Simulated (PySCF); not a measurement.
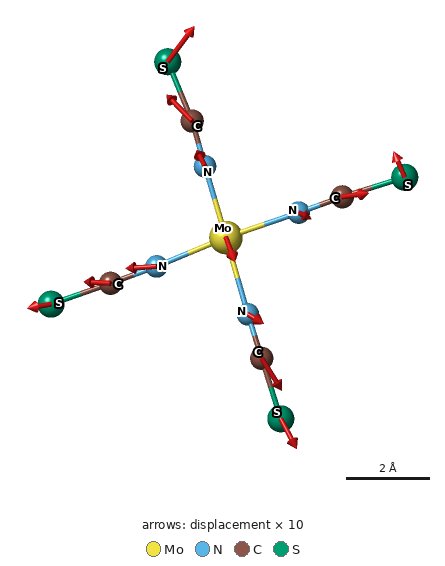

A relaxation of MoC4N4S4. The starting structure is drawn; red arrows show the displacements, magnified 10 times. The two geometries are superimposed by the best rigid fit.

A ball-and-stick model, seen at a tilt.

The start comes from GFN2-xTB. Its atoms were then displaced at random by about 0.03 Å.

These are results of PBE0-D3(BJ)/def2-SVP geometry optimisation, gas phase (PySCF 2.14.0, density-fitted response routines), not measurements. 

Question: What happened in the run?

Answer: After 10 geometry steps the energy has fallen by 0.846 eV. The largest moves after the best rigid fit, 0.11 Å, are those of C and S atoms. By element the largest moves are S 0.11 Å, C 0.11 Å, Mo 0.08 Å, N 0.08 Å. Near-neighbour distances that change, for instance: Mo–N 1.824 → 1.950 Å, Mo–N 1.863 → 1.950 Å, C–S 1.642 → 1.567 Å, C–S 1.612 → 1.567 Å. Bond angles that change, for instance: N–C–S 172.6° → 179.8°, N–Mo–N 174.4° → 179.3°, N–C–S 175.1° → 179.9°. The run took 20 min on 1 thread of Intel(R) Xeon(R) Processor @ 2.50GHz, with other jobs on the host.
